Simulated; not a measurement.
# BIr: a trial structure relaxed, part 2 of 2

The task: take a trial cell of BIr to zero force and stress.

DFT PBE, scalar-relativistic, plane waves, PAW.

## 4. Spin check on a coarse mesh

File input.yaml:

```yaml
crystal:
  lattice:
    - [1.8758520186, 1.0830236679, 1.6901690252]
    - [-1.8758520186, 1.0830236679, 1.6901690252]
    - [0.0, -2.1660473357, 1.6901690252]
  atoms:
    - { symbol: B, position: [0.0, 0.0, 0.0] }
    - { symbol: Ir, position: [0.5, 0.5, 0.5], spin: 1.0 }
basis:
  ecutwfc: 420
kpoints:
  mp_grid: { grid: [6, 6, 6] }
hamiltonian:
  xc: pbe
scf:
  occupations: { method: gaussian, width: 0.1 }
  lower_state_search: "off"
output:
  forces: true
  stress: true
  eigenvalues: true
  populations: true
magnetization:
  spin_polarized: true
```

The run is started by

```sh
dft run input.yaml --threads 1 --pin off --max-ram 2560MiB --backend cpu --events-out ev --progress --plain --runs-dir out
```

The log of the run, cut to the lines that bear on the results:

```text
[...]
SCF converged after 13 iterations
Magnetization: -0.0000 μB (10.0000 up, 10.0000 down)
Absolute magnetization: 0.0000 μB (∫|ρ↑−ρ↓|, with the PAW one-centre terms)
Spin contamination: 0.0000 ħ² per cell (⟨S²⟩ above its minimum at these occupations)
Per-site moments (μB) at R_I (Å): [(-1.0520172122086069e-6, 0.9590894579786613), (2.226019761320799e-7, 0.9590894579786613)]
Free energy (F): -12090.969579 eV
[...]
E sigma→0 (E₀):  -12090.969023 eV
Entropy (-TS):   -0.001112 eV (-0.556 meV/atom)
Fermi energy:    22.497781 eV
[...]
--- Forces (eV/Å), atoms counted from 1 ---
  atom   1  B      0.00000000     0.00000000     0.00000000
  atom   2  Ir    -0.00000000    -0.00000000     0.00000000
[...]
--- Stress (GPa, compression-positive) ---
       -0.005695       0.000000      -0.000000
        0.000000      -0.005695      -0.000000
       -0.000000      -0.000000      -0.956509
  P = ⅓ Tr σ = -0.3226 GPa (-3.226 kbar)
--- Band table (eV; the first three rows and the last of 64) ---
  k-point 0 ↑: bands = ["-71.1313", "-27.9010", "-27.9010", "-27.8094", "7.9818", "15.4038", "15.4038", "20.7344", "20.7344", "21.1039", "23.5688", "23.5688", "24.0797", "32.4960", "37.9087"]
[...]
--- Löwdin populations: 2 sites ---
  site symbol       q [e]    m [muB]
     0      B      3.6306    -0.0000
     1     Ir     16.2697     0.0000
  spilling = 0.004985 (of n_electrons = 20.000000)
```

It took 3.2 s on 1 thread of Intel Xeon Platinum 8259CL at 2.50GHz (Skylake/Cascade Lake), shared host; peak memory 0.33 GiB.

By site:

```tsv
atom	Löwdin electrons
B1	3.63
Ir2	16.27
```

The same cell is solved with trial moments on Ir. The largest site moment that stays is 0.00 μB and the cell's total 0.00 μB. The workflow keeps spin only above 0.25 μB on a site, so the next run goes without spin.

## 5. Relaxation on the finer mesh

The end of the coarse run is made exact in the group found at a tolerance of 0.06 Å and reduced to its primitive cell, now 2 atoms.

File input.yaml:

```yaml
crystal:
  lattice:
    - [1.8758520186, 1.0830236679, 1.6901690252]
    - [-1.8758520186, 1.0830236679, 1.6901690252]
    - [0.0, -2.1660473357, 1.6901690252]
  atoms:
    - { symbol: B, position: [0.0, 0.0, 0.0] }
    - { symbol: Ir, position: [0.5, 0.5, 0.5] }
basis:
  ecutwfc: 420
kpoints:
  mp_grid: { grid: [24, 24, 24] }
hamiltonian:
  xc: pbe
scf:
  occupations: { method: gaussian, width: 0.1 }
output:
  forces: true
  stress: true
  eigenvalues: true
  write_density: true
  write_potential: true
  elf: true
  volumetric_format: npy
relax:
  adjacent_minimum: "off"
  f_tol: 0.01
  max_steps: 80
  cell: { stress_tol: 0.05 }
```

The run is started by

```sh
dft run input.yaml --threads 1 --pin off --max-ram 2560MiB --backend cpu --events-out ev --progress --plain --runs-dir out
```

The log of the run:

```text
Warning: RAYON_NUM_THREADS=1 ignored (pool sized by the plan → 1); use --threads N
Engine: dft, x86_64-unknown-linux-gnu
Pseudopotentials: kind: paw
Pseudopotential: B, paw, valence charge 3, recommended cutoff 420 eV (normal), B.paw
Pseudopotential: Ir, paw, valence charge 17, recommended cutoff 420 eV (normal), Ir.paw
Functional definition: PBE
  parameter kappa = 0.804
  parameter beta = 0.06672455060314922
  exchange = pbe_x(kappa = kappa, mu = beta*pi^2/3)
  correlation = pbe_c(beta = beta)
Crystal: 2 atoms, lattice volume = 20.602 Å³
Basis set: ecut = 420 eV, 407 PW (Γ), exchange–correlation on 40×40×40 points (8 copies of the dense FFT grid, shifted against one another)
Bands: 14, of which v1, the nominal top of the filled ones, is band 10 counted from 1 (9 counted from 0)
Symmetry: 12 space group operations
Space group: R-3m (ITA 166), of the structure as read, at distance tolerance 2.7e-5 Å
k-points: 1313 of 13824
Non-local potential: B, projectors of the file, l = 0: 2, l = 1: 2, l = 2: 1
Non-local potential: Ir, projectors of the file, l = 0: 3, l = 1: 2, l = 2: 2, l = 3: 1
PAW form: soft (Blöchl's): semilocal exchange-correlation on the pseudo side does not see the compensation charge
PAW one-centre angular grid: B, 110 points (default); XC on 64 Gauss nodes
PAW one-centre angular grid: Ir, 590 points (default); XC on 64 Gauss nodes
Initial density: superposition of atomic densities (neutral atoms: chi_scale 0, normalization atom), corrected by the library's trained network
Initial wavefunctions: pseudopotential atomic-orbital guess
Functional: x = pbe(κ = 0.804, μ = 0.2195149727645171), c = pbe(β = 0.06672455060314922)
SCF iter   1: F=—  HF=-12090.924390 eV  |F-HF|=—  |Δ(HF+E_count)|=         —  Δρ=5.86e-3  dr2=3.09e-3  ethr=1.77e-3  ⟨swp⟩=4.4  Hψ=84644  notcnv=0
preconditioner: auto → none  [metal: Δε(μ)=0.005 eV  Ē_g=10.188 eV  σ=0.100 eV  W_gap=0.03  n_scr=6 (ndim 8)  ℏωp=28.3 eV  f_vac=0.000  D(μ)=0.33/eV (n_scr^D=0)  sad-step TF]
SCF iter   2: F=—  HF=-12090.924977 eV  |F-HF|=—  |Δ(HF+E_count)|=   5.87e-4  Δρ=3.35e-3  dr2=1.22e-3  ethr=1.54e-5  ⟨swp⟩=2.0  Hψ=34594  notcnv=0
SCF iter   3: F=—  HF=-12090.925022 eV  |F-HF|=—  |Δ(HF+E_count)|=   4.55e-5  Δρ=1.92e-4  dr2=4.02e-6  ethr=6.12e-6  ⟨swp⟩=2.6  Hψ=26122  notcnv=0
SCF iter   4: F=—  HF=-12090.925021 eV  |F-HF|=—  |Δ(HF+E_count)|=   1.66e-6  Δρ=5.36e-5  dr2=5.10e-7  ethr=2.01e-8  ⟨swp⟩=2.7  Hψ=32073  notcnv=0
iter 5 did not close the SCF: its close was put off for the readings that it lacked (scf_convergence_deferred on its scf_iter line)
SCF iter   5: F=-12090.925021 eV  HF=-12090.925021 eV  |F-HF|=2.61e-9  |Δ(HF+E_count)|=   8.67e-8  Δρ=8.74e-6  dr2=3.82e-9  ethr=2.55e-9  ⟨swp⟩=2.5  Hψ=26916  notcnv=0
SCF iter   6: F=-12090.925021 eV  HF=-12090.925021 eV  |F-HF|=5.82e-11  |Δ(HF+E_count)|=   2.83e-9  Δρ=1.28e-6  dr2=8.72e-11  ethr=1.91e-11  ⟨swp⟩=4.1  Hψ=90844  notcnv=0
the search or the solves at the SCF's close seem to have found levels that the self-consistency loop had missed (the run counts 1). By its estimate they hold under 1e-12 electrons; where the run keeps them, the occupations were computed again with them
SCF 1 converged in 6 iterations: F = -12090.925021 eV  dr2 = 8.72e-11
relax step   1: F+E_penalty+E_count = -12090.92502067 eV  Δ(F+E_penalty+E_count) = +0.000e0 eV  max|allowed force component| = 1.269e-29 eV/Å  Δτ_max = 0.0000 Å  P = +0.259 GPa  Ω = 20.602 Å³  (6 SCF iters, dr2 threshold 1.00e-7 eV, accepted)
Crystal: 2 atoms, lattice volume = 20.646 Å³
Initial density: handed on by an earlier stage of this run
Initial wavefunctions: those handed on with the density
iter 1 solved again at ethr=4.26e-7 eV; its pass at ethr=3.10e-3 eV (dr2=8.52e-5 eV) is discarded
SCF iter   1: F=—  HF=-12090.925605 eV  |F-HF|=—  |Δ(HF+E_count)|=         —  Δρ=8.65e-4  dr2=7.98e-5  ethr=4.26e-7  ⟨swp⟩=2.0  Hψ=107254  notcnv=0
preconditioner: auto → none  [metal: Δε(μ)=0.001 eV  Ē_g=10.168 eV  σ=0.100 eV  W_gap=0.00  n_scr=6 (ndim 8)  ℏωp=28.3 eV  f_vac=0.000  D(μ)=0.33/eV (n_scr^D=0)]
SCF iter   2: F=—  HF=-12090.925592 eV  |F-HF|=—  |Δ(HF+E_count)|=   1.30e-5  Δρ=3.94e-4  dr2=1.30e-5  ethr=3.99e-7  ⟨swp⟩=1.0  Hψ=18382  notcnv=0
SCF iter   3: F=—  HF=-12090.925590 eV  |F-HF|=—  |Δ(HF+E_count)|=   2.70e-6  Δρ=5.68e-5  dr2=5.72e-7  ethr=6.51e-8  ⟨swp⟩=1.0  Hψ=18382  notcnv=0
iter 4 did not close the SCF: its close was put off for the readings that it lacked (scf_convergence_deferred on its scf_iter line)
SCF iter   4: F=-12090.925589 eV  HF=-12090.925590 eV  |F-HF|=3.49e-9  |Δ(HF+E_count)|=   1.56e-7  Δρ=7.98e-6  dr2=7.02e-9  ethr=2.86e-9  ⟨swp⟩=2.3  Hψ=29144  notcnv=0
iter 5 did not close the SCF: its close was put off for the readings that it lacked (scf_convergence_deferred on its scf_iter line)
SCF iter   5: F=-12090.925590 eV  HF=-12090.925590 eV  |F-HF|=1.09e-11  |Δ(HF+E_count)|=  3.20e-10  Δρ=1.30e-6  dr2=1.47e-10  ethr=3.51e-11  ⟨swp⟩=2.2  Hψ=28382  notcnv=0
SCF iter   6: F=-12090.925590 eV  HF=-12090.925590 eV  |F-HF|=7.28e-12  |Δ(HF+E_count)|=  2.91e-11  Δρ=2.00e-7  dr2=4.88e-12  ethr=1.00e-12  ⟨swp⟩=4.0  Hψ=76422  notcnv=0
SCF 2 converged in 6 iterations: F = -12090.925590 eV  dr2 = 4.88e-12
relax step   2: F+E_penalty+E_count = -12090.92558950 eV  Δ(F+E_penalty+E_count) = -5.688e-4 eV  max|allowed force component| = 5.154e-29 eV/Å  Δτ_max = 0.0000 Å  P = -0.247 GPa  Ω = 20.646 Å³  energy of the carried Pulay correction = -4.093e-5 eV  (6 SCF iters, dr2 threshold 2.00e-7 eV, accepted)
Crystal: 2 atoms, lattice volume = 20.671 Å³
Basis set: ecut = 420 eV, 401 PW (Γ), exchange–correlation on 40×40×40 points (8 copies of the dense FFT grid, shifted against one another)
iter 1 solved again at ethr=3.50e-5 eV; its pass at ethr=3.10e-3 eV (dr2=7.00e-3 eV) is discarded
SCF iter   1: F=—  HF=-12090.930329 eV  |F-HF|=—  |Δ(HF+E_count)|=         —  Δρ=9.91e-3  dr2=7.07e-3  ethr=3.50e-5  ⟨swp⟩=2.1  Hψ=120026  notcnv=0
preconditioner: auto → none  [metal: Δε(μ)=0.001 eV  Ē_g=10.243 eV  σ=0.100 eV  W_gap=0.01  n_scr=6 (ndim 8)  ℏωp=28.3 eV  f_vac=0.000  D(μ)=0.39/eV (n_scr^D=0)]
SCF iter   2: F=—  HF=-12090.929176 eV  |F-HF|=—  |Δ(HF+E_count)|=   1.15e-3  Δρ=4.62e-3  dr2=1.38e-3  ethr=3.50e-5  ⟨swp⟩=1.0  Hψ=18382  notcnv=0
SCF iter   3: F=—  HF=-12090.928961 eV  |F-HF|=—  |Δ(HF+E_count)|=   2.15e-4  Δρ=3.19e-4  dr2=1.08e-5  ethr=6.92e-6  ⟨swp⟩=1.0  Hψ=18382  notcnv=0
SCF iter   4: F=—  HF=-12090.928957 eV  |F-HF|=—  |Δ(HF+E_count)|=   3.88e-6  Δρ=7.07e-5  dr2=2.02e-7  ethr=5.42e-8  ⟨swp⟩=2.6  Hψ=28438  notcnv=0
iter 5 did not close the SCF: its close was put off for the readings that it lacked (scf_convergence_deferred on its scf_iter line)
SCF iter   5: F=-12090.928957 eV  HF=-12090.928957 eV  |F-HF|=4.91e-10  |Δ(HF+E_count)|=   1.40e-7  Δρ=7.08e-6  dr2=3.97e-9  ethr=1.01e-9  ⟨swp⟩=2.2  Hψ=27624  notcnv=0
SCF iter   6: F=-12090.928957 eV  HF=-12090.928957 eV  |F-HF|=3.64e-12  |Δ(HF+E_count)|=  7.82e-11  Δρ=3.36e-7  dr2=8.72e-12  ethr=1.98e-11  ⟨swp⟩=4.1  Hψ=90521  notcnv=0
the search or the solves at the SCF's close seem to have found levels that the self-consistency loop had missed (the run counts 1). By its estimate they hold under 1e-12 electrons; where the run keeps them, the occupations were computed again with them
SCF 3 converged in 6 iterations: F = -12090.928957 eV  dr2 = 8.72e-12
relax step   3: F+E_penalty+E_count = -12090.92895695 eV  Δ(F+E_penalty+E_count) = -3.367e-3 eV  max|allowed force component| = 4.273e-30 eV/Å  Δτ_max = 0.0000 Å  P = +2.739 GPa  Ω = 20.671 Å³  energy of the carried Pulay correction = -4.760e-5 eV  (6 SCF iters, dr2 threshold 2.00e-7 eV, accepted)
[... 13 lines left out ...]
relax step   4: F+E_penalty+E_count = -12090.93022492 eV  Δ(F+E_penalty+E_count) = -1.268e-3 eV  max|allowed force component| = 1.359e-28 eV/Å  Δτ_max = 0.0000 Å  P = +0.183 GPa  Ω = 20.826 Å³  energy of the carried Pulay correction = -1.962e-4 eV  (6 SCF iters, dr2 threshold 2.00e-7 eV, accepted)
[... 13 lines left out ...]
relax step   5: F+E_penalty+E_count = -12090.93025698 eV  Δ(F+E_penalty+E_count) = -3.206e-5 eV  max|allowed force component| = 8.493e-29 eV/Å  Δτ_max = 0.0000 Å  P = +0.095 GPa  Ω = 20.841 Å³  energy of the carried Pulay correction = -2.098e-4 eV  (6 SCF iters, dr2 threshold 1.93e-7 eV, accepted)
[... 13 lines left out ...]
relax step   6: F+E_penalty+E_count = -12090.93027968 eV  Δ(F+E_penalty+E_count) = -2.270e-5 eV  max|allowed force component| = 8.362e-29 eV/Å  Δτ_max = 0.0000 Å  P = +0.007 GPa  Ω = 20.874 Å³  energy of the carried Pulay correction = -2.388e-4 eV  (6 SCF iters, accepted)
[... 11 lines left out ...]
relax step   7: F+E_penalty+E_count = -12090.93088356 eV  Δ(F+E_penalty+E_count) = -6.039e-4 eV  max|allowed force component| = 2.048e-29 eV/Å  Δτ_max = 0.0000 Å  P = +0.050 GPa  Ω = 20.874 Å³  stress off target by 1.42e-1 GPa  SCF on the basis re-selected at this cell (its energy is not comparable with the rows above)  (6 SCF iters)
[... 13 lines left out ...]
relax step   8: F+E_penalty+E_count = -12090.93093142 eV  Δ(F+E_penalty+E_count) = -4.786e-5 eV  max|allowed force component| = 1.676e-29 eV/Å  Δτ_max = 0.0000 Å  P = +0.034 GPa  Ω = 20.906 Å³  energy of the carried Pulay correction = -2.745e-5 eV  (6 SCF iters, accepted)
[... 12 lines left out ...]
relax step   9: F+E_penalty+E_count = -12090.93092720 eV  Δ(F+E_penalty+E_count) = +4.222e-6 eV  max|allowed force component| = 3.432e-29 eV/Å  Δτ_max = 0.0000 Å  P = +0.008 GPa  Ω = 20.921 Å³  energy of the carried Pulay correction = -4.033e-5 eV  (6 SCF iters, accepted)
iter 1 solved again at ethr=5.89e-9 eV; its pass at ethr=3.10e-3 eV (dr2=1.18e-6 eV) is discarded
SCF iter   1: F=—  HF=-12090.930965 eV  |F-HF|=—  |Δ(HF+E_count)|=         —  Δρ=1.24e-4  dr2=9.06e-8  ethr=5.89e-9  ⟨swp⟩=3.4  Hψ=144048  notcnv=0
preconditioner: auto → none  [metal: Δε(μ)=0.004 eV  Ē_g=10.157 eV  σ=0.100 eV  W_gap=0.02  n_scr=6 (ndim 8)  ℏωp=28.1 eV  f_vac=0.000  D(μ)=0.42/eV (n_scr^D=0)]
SCF iter   2: F=—  HF=-12090.930969 eV  |F-HF|=—  |Δ(HF+E_count)|=   3.95e-6  Δρ=6.19e-5  dr2=2.09e-8  ethr=4.53e-10  ⟨swp⟩=1.0  Hψ=18382  notcnv=0
SCF iter   3: F=—  HF=-12090.930970 eV  |F-HF|=—  |Δ(HF+E_count)|=   1.38e-6  Δρ=2.32e-6  dr2=5.78e-11  ethr=1.04e-10  ⟨swp⟩=1.1  Hψ=19375  notcnv=0
iter 4 did not close the SCF: its close was put off for the readings that it lacked (scf_convergence_deferred on its scf_iter line)
SCF iter   4: F=-12090.930970 eV  HF=-12090.930970 eV  |F-HF|=3.64e-12  |Δ(HF+E_count)|=   1.86e-9  Δρ=1.61e-7  dr2=2.13e-12  ethr=1.00e-12  ⟨swp⟩=2.4  Hψ=25585  notcnv=0
iter 5 did not close the SCF: its close was put off for the readings that it lacked (scf_convergence_deferred on its scf_iter line)
SCF iter   5: F=-12090.930970 eV  HF=-12090.930970 eV  |F-HF|=3.64e-12  |Δ(HF+E_count)|=  1.82e-12  Δρ=3.45e-8  dr2=7.78e-14  ethr=1.00e-12  ⟨swp⟩=1.0  Hψ=18382  notcnv=0
iter 6 did not close the SCF: its close was put off for the readings that it lacked (scf_convergence_deferred on its scf_iter line)
SCF iter   6: F=-12090.930970 eV  HF=-12090.930970 eV  |F-HF|=7.28e-12  |Δ(HF+E_count)|=  9.09e-12  Δρ=5.43e-9  dr2=1.80e-15  ethr=1.00e-12  ⟨swp⟩=1.0  Hψ=18382  notcnv=0
iter 7 did not close the SCF: its close was put off for the readings that it lacked (scf_convergence_deferred on its scf_iter line)
SCF iter   7: F=-12090.930970 eV  HF=-12090.930970 eV  |F-HF|=7.28e-12  |Δ(HF+E_count)|=  3.64e-12  Δρ=7.47e-10  dr2=4.64e-17  ethr=1.00e-12  ⟨swp⟩=1.0  Hψ=18382  notcnv=0
SCF iter   8: F=-12090.930970 eV  HF=-12090.930970 eV  |F-HF|=5.46e-12  |Δ(HF+E_count)|=  3.64e-12  Δρ=1.19e-10  dr2=2.60e-18  ethr=1.00e-12  ⟨swp⟩=1.7  Hψ=43778  notcnv=0
SCF 10 converged in 8 iterations: F = -12090.930970 eV  dr2 = 2.60e-18
relax step  10: F+E_penalty+E_count = -12090.93097013 eV  Δ(F+E_penalty+E_count) = -4.293e-5 eV  max|allowed force component| = 3.445e-29 eV/Å  Δτ_max = 0.0000 Å  P = +0.006 GPa  Ω = 20.921 Å³  stress off target by 1.39e-2 GPa  SCF on the basis re-selected at this cell (its energy is not comparable with the rows above)  (8 SCF iters)
basis re-selected at this cell: Δ(F+E_penalty+E_count) = -4.293e-5 eV, ΔP = -0.002 GPa vs the last step (what re-selecting the basis moved, of the pressure what is left beyond the Pulay correction that the steps carried, after the strain that the cell walked since its last selection, with what the two solves' SCF thresholds leave and, on support functions, any second-order correction that the steps lacked; it is no measure of the basis error at this ecutwfc). This SCF's stress stands 1.39e-2 GPa from its target on what of the cell is left free (relax.cell.stress_tol is 5.00e-2 GPa) and its largest allowed force component is 3.44e-29 eV/Å (relax.f_tol is 1.00e-2 eV/Å): within both
SCF converged after 8 iterations
Free energy (F): -12090.930970 eV
Harris-Foulkes:  -12090.930970 eV  (|F-HF|=5.46e-12)
Internal energy: -12090.928868 eV  (E = F + TS)
E sigma→0 (E₀):  -12090.929919 eV
Entropy (-TS):   -0.002102 eV (-1.051 meV/atom)
Fermi energy:    22.019311 eV
--- Per-component energies (eV) ---
  E_band       = -116.934179
  E_kinetic    = 670.288130
  E_local      = -1341.455056  (includes V_loc(G=0)·N_el)
  E_nonlocal   = 84.037532
  E_hartree    = 521.627778
  E_xc         = -300.159298
  E_vxc        = -338.408293  (∫ρ·V_xc dr)
  E_paw        = -9302.009327  (= ΣΔE_a)
  E_vpaw       = -234.652116  (= ΣTr[D̂ρ^β])
  E_aug_tail   = 0.000068  (compensation charges beyond the density's cutoff)
  E_ewald      = -2423.258695
  E_smearing   = -0.002102  (= −TS)
  E_closure    = -0.000000  (closes the sum)
  Σ components = -12090.930970   (vs F -12090.930970, Δ=0.00e0)
--- Forces (eV/Å), atoms counted from 1 ---
  atom   1  B     -0.00000000     0.00000000     0.00000000
  atom   2  Ir    -0.00000000    -0.00000000    -0.00000000
  max |Σ_I F_I| component: 6.57e-29 eV/Å
--- Stress (GPa, compression-positive) ---
        0.001918       0.000000       0.000000
        0.000000       0.001918       0.000000
        0.000000       0.000000       0.013853
  P = ⅓ Tr σ = 0.0059 GPa (0.059 kbar)
--- Band table (eV; the first three rows and the last of 1313) ---
  k-point 0: bands = ["-71.4224", "-28.2356", "-28.2356", "-28.0946", "7.7243", "15.3342", "15.3342", "19.9979", "19.9979", "20.5236", "22.9839", "22.9839", "24.0321", "32.5060"]
  k-point 1: bands = ["-71.4222", "-28.2391", "-28.2351", "-28.0967", "7.7651", "15.3428", "15.3476", "19.8518", "19.9552", "20.4926", "22.9294", "23.1711", "24.1055", "32.5546"]
  k-point 2: bands = ["-71.4213", "-28.2504", "-28.2336", "-28.1020", "7.8867", "15.3674", "15.3821", "19.4976", "19.8224", "20.4295", "22.7604", "23.6485", "24.3234", "32.6882"]
  k-point 1312: bands = ["-71.3742", "-28.4651", "-28.4483", "-28.4483", "13.0196", "13.4807", "13.4807", "18.0067", "22.2552", "22.2552", "25.4712", "25.9891", "28.4845", "28.4845"]
--- Relaxed structure (8 steps of the walk, 8 accepted, 2 SCFs on fresh bases) ---
  F+E_penalty+E_count = -12090.93097013 eV   max|allowed force component| = 3.445e-29 eV/Å   (the final SCF, on the basis selected at the relaxed cell)
  cell:  # Å, volume = 20.9207 Å³
    - [1.8242484949919424, 1.0532303596702628, 1.8147497446856589]
    - [-1.8242484949919424, 1.0532303596702628, 1.8147497446856589]
    - [8.261300829001235e-35, -2.1064607192868396, 1.8147497447168164]
  atoms:
    - { symbol: B, position: [7.633572833713334e-36, 1.2297773488644944e-36, -8.564869388654986e-36] }
    - { symbol: Ir, position: [0.4999999999999999, 0.4999999999999999, 0.5000000000000001] }
```

Run time: 4.5 min. Hardware: 1 thread of Intel Xeon Platinum 8259CL at 2.50GHz (Skylake/Cascade Lake), shared host; peak memory 0.74 GiB.

Relaxation path:

```
step  energy from step 1 (eV/cell)  largest force component (eV/Å)  pressure (GPa)  volume (Å³)
   1                        0.0000                          0.0000            0.26        20.60
   2                       -0.0006                          0.0000           -0.25        20.65
   3                       -0.0039                          0.0000            2.74        20.67
   4                       -0.0052                          0.0000            0.18        20.83
   5                       -0.0052                          0.0000            0.09        20.84
   6                       -0.0053                          0.0000            0.01        20.87
   7                       -0.0059                          0.0000            0.05        20.87
   8                       -0.0059                          0.0000            0.03        20.91
   9                       -0.0059                          0.0000            0.01        20.92
  10                       -0.0059                          0.0000            0.01        20.92
```

Step 1 is the start. Steps 7, 10 each repeat the geometry before them on a plane-wave basis chosen anew, so the energy can jump there without any move.

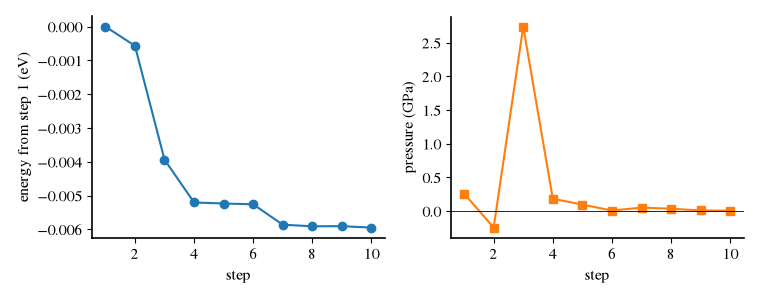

Energy and pressure along the relaxation.

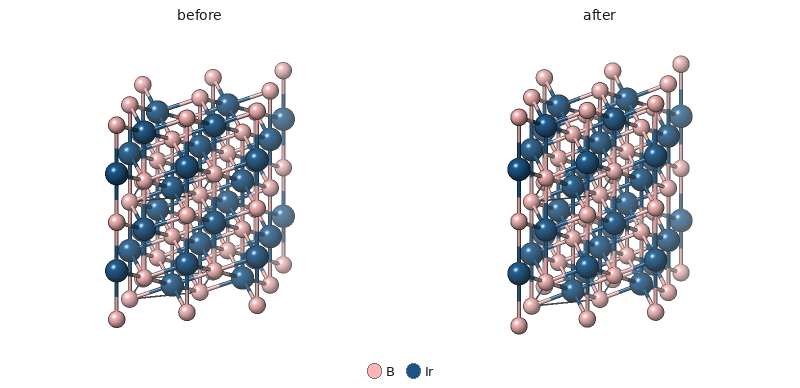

The structure before (left) and after (right) the relaxation, drawn at the same scale.

Lengths and angles in the start's conventional setting:

|  | before | after | change |
| --- | --- | --- | --- |
| a (Å) | 3.752 | 3.648 | -2.8 % |
| b (Å) | 3.752 | 3.648 | -2.8 % |
| c (Å) | 5.071 | 5.444 | +7.4 % |
| volume (Å³/atom) | 10.30 | 10.46 | +1.5 % |
| shortest distance (Å) | 2.325 | 2.294 | -1.4 % |
| space group (0.01 Å) | R-3m | R-3m | same |

Forces and stress were held to the start's 12 operations: a distortion of lower symmetry was not tested.

The maps below are laid out on this run's own conventional cell (a, b, c = 3.648, 3.648, 5.444 Å).

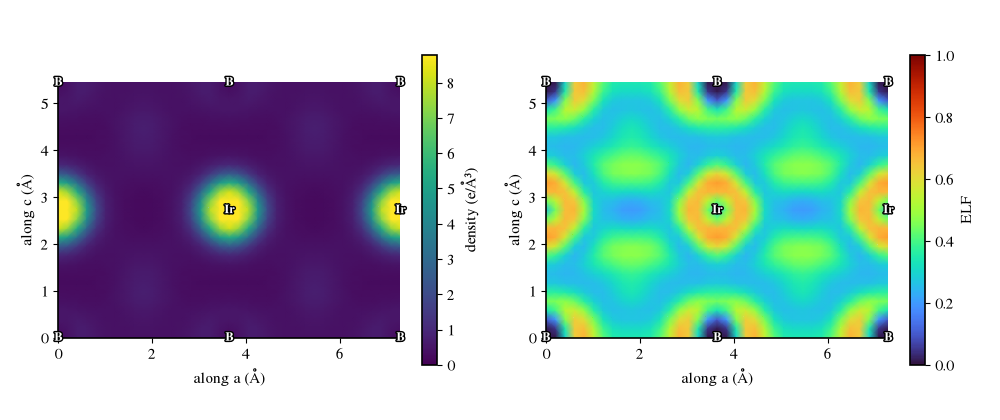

Density (left) and ELF (right) in a lattice plane of the grid's cell (edges 3.65 and 5.44 Å, at 0.000 of the third edge), which holds B and Ir. Only atoms in the plane are labelled. Both are smooth fields of the valence electrons: close to the nuclei they are not physical.

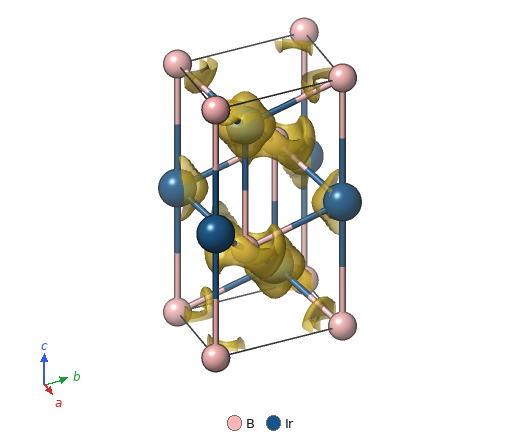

Surface of ELF = 0.65, drawn in one cell.

Maxima of ELF outside the ion cores: 0.71 in the shell around B, 0.7 Å from B; 0.71 on the B–Ir line, 0.7 Å from B.

## 6. What came out

This closing draws on all 2 parts. Changes of volume or cell count from the first structure of part 1.

| quantity | value |
| --- | --- |
| symmetry at the end (tolerance 0.05 Å) | space group R-3m (No. 166) |
| conventional cell | a = 3.648 Å, b = 3.648 Å, c = 5.444 Å, α = 90.00°, β = 90.00°, γ = 120.00° |
| volume | 10.46 Å³/atom |
| energy over the elements | +0.15 eV/atom |
| gap on the mesh | none (metal) |

In words: The space group R-3m (No. 166) is kept, and the volume per atom shrinks by 8.6 % from the first guess. The formation energy is positive, so the separate elements lie lower. No finished test with a distortion of lower symmetry is shown, so the end may be a saddle point. The runs treat Ir without spin-orbit coupling. Other magnetic orders were not searched.
